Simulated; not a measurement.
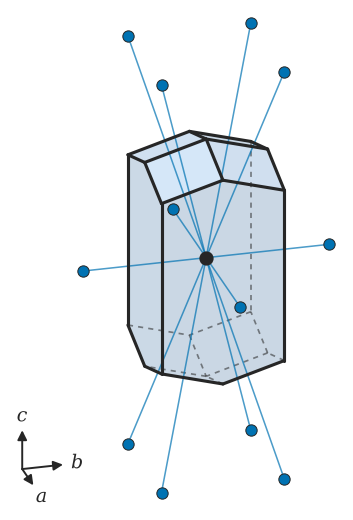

For ThSi₂, the geometry relaxed at fixed volume with DFT PBE, scalar-relativistic, plane waves, PAW: the Wigner–Seitz cell of the crystal's lattice, with lines to the lattice points that define its faces. Symmetry computed with spglib at a tolerance of 0.002 Å; standard conventional cell.

a = 4.141 Å, b = 4.141 Å, c = 14.440 Å, α = 90.00°, β = 90.00°, γ = 90.00°; lattice centring I.

What is the cell's combinatorial type?

Answer. An elongated dodecahedron: 12 faces (8 with 4 edges, 4 with 6 edges), 28 edges, 18 vertices. Its volume is that of the primitive cell, 123.8 Å³.

Which lattice vectors do the faces bisect?

Answer.
```json
{"example": "a", "length (Å)": "4.14", "faces": "4", "edges of each": "6", "area (Å²)": "27.4"}
{"example": "1/2 a + 1/2 b + 1/2 c", "length (Å)": "7.79", "faces": "8", "edges of each": "4", "area (Å²)": "4.6"}
```

The PBE fixed-volume relaxation behind this (6 atoms in its input) took 4.2 s of wall time on 8 threads (processor not recorded). The command was `dft run input.yaml --threads 8 --pin off --max-ram 12288MiB --backend cpu --events-out ev --progress --plain --runs-dir out`. The program was a development build.
